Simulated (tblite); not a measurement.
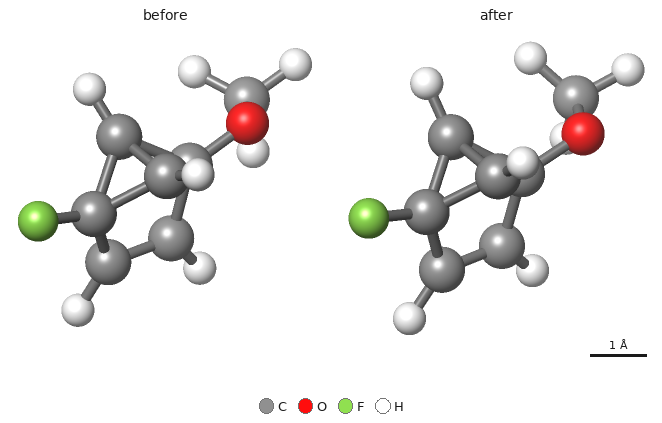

The structure of C₇H₇FO before (left) and after (right) a relaxation, at one scale.

Style: ball-and-stick. Shown from a free direction.

Theory: GFN2-xTB geometry optimisation, gas phase in tblite 0.8.0. 

Describe what moved and what it gained.

Answer. The largest move after the best rigid fit is that of an H atom, 0.43 Å. By element the largest moves are H 0.43 Å, O 0.21 Å, C 0.15 Å, F 0.14 Å. Some distances before and after: C–C 1.397 → 1.468 Å, C–H 1.018 → 1.069 Å, C–O 1.335 → 1.374 Å, C–C 1.551 → 1.512 Å. Bond angles that change, for instance: C–C–H 145.7° → 135.4°, C–C–H 144.2° → 134.5°, C–C–H 121.8° → 131.1°. The energy falls by 77.5 kJ/mol in 86 geometry steps.

The GFN2-xTB geometry optimisation behind this (16 atoms in its input) needed 0.8 s of wall time on one thread of Arm Neoverse N1, with a peak memory of 0.18 GiB. The host was shared, so the time is rough.
